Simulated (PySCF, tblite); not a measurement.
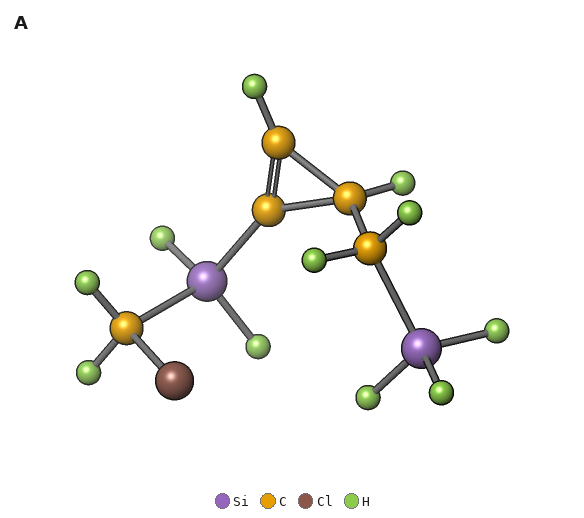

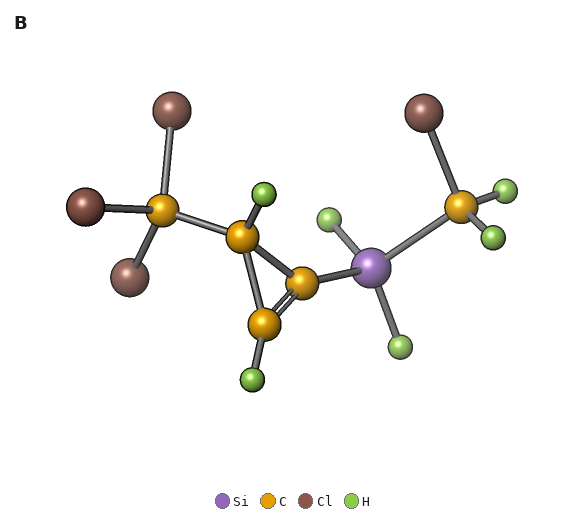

Two related species, optimised with GFN2-xTB; properties computed with PySCF 2.14.0. Both: charge 0, singlet.

> Identify both.

A is C5H11ClSi2 ([SiH3]C[C@@H]1C=C1[SiH2]CCl), B is C5H6Cl4Si (ClC[SiH2]C1=C[C@@H]1C(Cl)(Cl)Cl).

Compare them. With PBE0/pcSseg-1: dipole moment (D), HOMO–LUMO gap (eV), HOMO energy (Kohn–Sham orbital) (eV).

| quantity | A | B |
| --- | --- | --- |
| dipole moment (D) | 2.41 | 3.95 |
| HOMO–LUMO gap (eV) | 6.41 | 6.66 |
| HOMO energy (Kohn–Sham orbital) (eV) | −7.32 | −7.95 |

Each is one conformer, and GFN2-xTB frequency runs at these geometries show minima.

The geometry is semi-empirical. Around Si such bond lengths and angles can be off by a tenth of an ångström or more and by several degrees, and values that hang on the shape move with them.

Run times: 4 timed runs behind this (inputs of 16 to 19 atoms) took 1.6 to 95 s of wall time each, on one thread of Arm Neoverse N1. The hosts were shared with other jobs, which can slow a run.
